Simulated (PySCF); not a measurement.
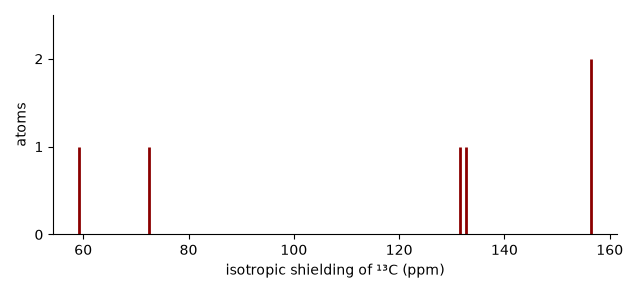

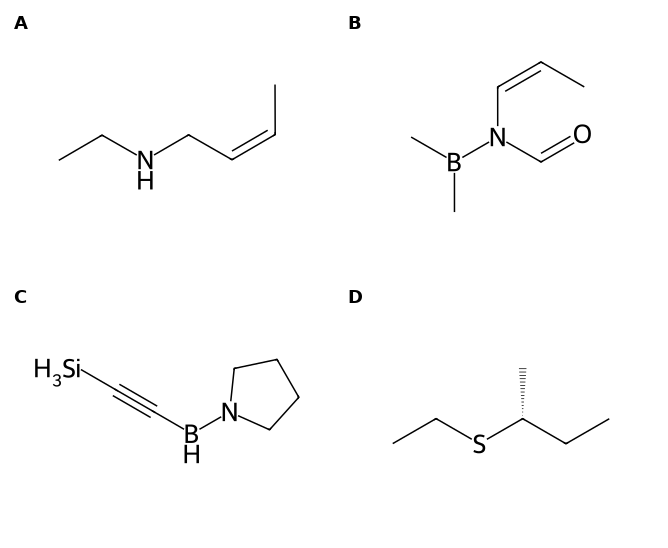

The sticks are computed shieldings of one of the molecules, for one fixed geometry (GFN2-xTB) with near-equal lines merged to their mean. Low shielding means a high chemical shift. Method: GIAO PBE0/pcSseg-1 NMR shielding, non-relativistic, gas phase (PySCF 2.14.0).

> Which molecule gives this pattern?

C, `[SiH3]C#CBN1CCCC1`. Its 6 C atoms give lines at 59.2, 72.6, 131.6, 132.7, 156.5 (2 atoms) ppm.

The geometry is semi-empirical. Around B, Si such bond lengths and angles can be off by a tenth of an ångström or more and by several degrees, and values that hang on the shape move with them.

Timing: 4 timed runs behind this (PBE0/pcSseg-1 NMR shielding) took 16 to 43 s of wall time each, on one thread of various AMD EPYC, Arm Neoverse and Intel Xeon processors. Shared hosts.
